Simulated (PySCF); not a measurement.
## Electronic structure of C₅H₄OSi in real space

```xyz
11

C     2.9619    0.3247   -0.5796
C     1.8982    0.1451   -0.0467
Si    0.2524   -0.0761    0.7541
C    -0.9749   -1.1618   -0.2220
C    -1.8236   -0.1751   -0.5590
C    -1.2138    1.0197    0.0626
O    -1.5746    2.1683    0.0818
H     3.8941    0.4768   -1.0437
H     0.3947   -0.3061    2.1890
H    -1.0736   -2.2023   -0.4879
H    -2.7356   -0.2106   -1.1345
```

Geometry: GFN2-xTB.

Method: CAM-B3LYP/def2-SVPD, SCF density, gas phase in PySCF 2.14.0.

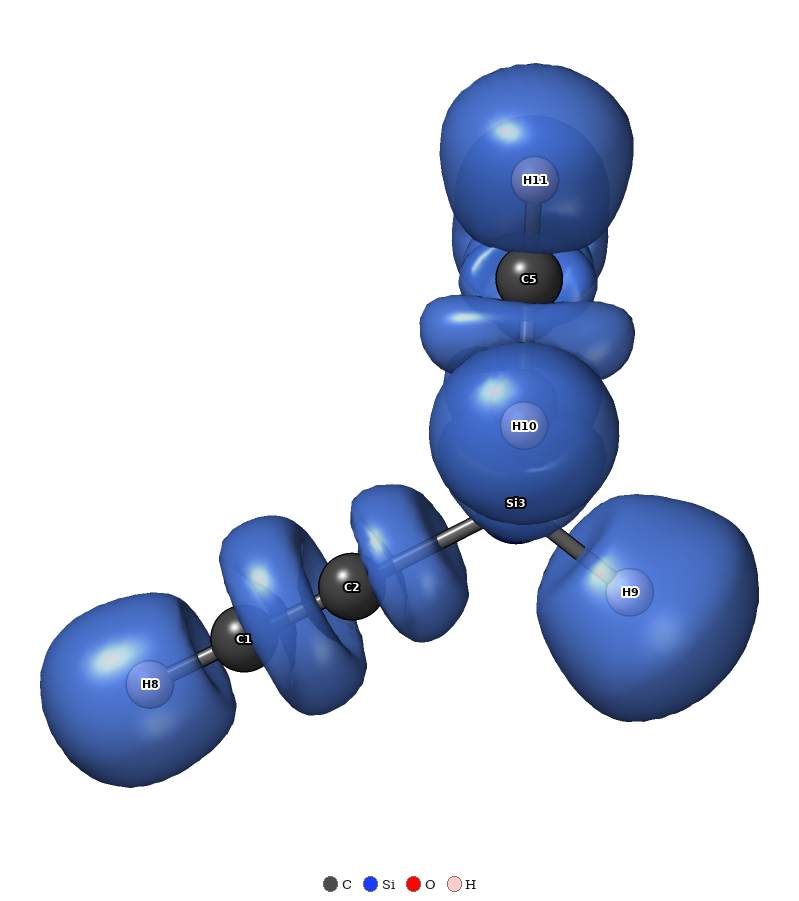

Figure 1. Isosurface of the ELF at 0.75 (blue), seen at an oblique angle. Only the valence region is drawn (cores and ρ < 0.01 e/Å³ removed).

Question: Identify the bonds, lone pairs and shells in this picture.

Answer: The surface consists of three regions between bonded C–C atoms (shared pairs), three regions between bonded C–Si atoms (shared pairs), four regions around hydrogen nuclei and one region on O in which the atom's valence shell and bonds are merged.


C–C (1.20 Å): the ELF peaks at about 0.85 between the atoms (a short, multiple covalent bond). C–O (1.20 Å): the ELF peaks at about 0.90 between the atoms (a multiple bond).

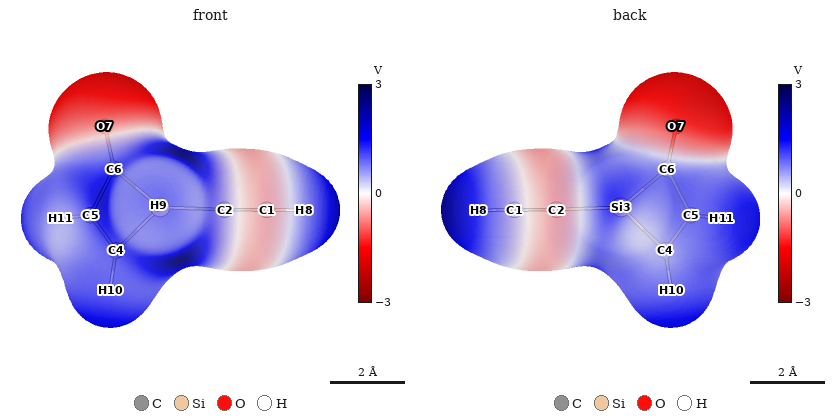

Figure 2. The electrostatic potential painted on the density surface at 0.004 e/bohr³, seen from the front and from behind; red is negative and blue positive.

Question: Which sites attract a positive test charge, and which a negative one?

Answer: A positive charge is drawn to the negative regions and a negative charge to the positive ones. The most negative region (about −2.0 V) lies over O7, the most positive (about +2.6 V) over Si3. O7 is a likely acceptor of a hydrogen bond.

Question: What dipole moment does the calculation give?

Answer: Its dipole moment is 3.50 D.

The TDDFT CAM-B3LYP/def2-SVPD run behind this (11 atoms in its input) took 60 s of wall time on one thread of Arm Neoverse N1, with a peak memory of 0.76 GiB. The host was shared with other jobs.
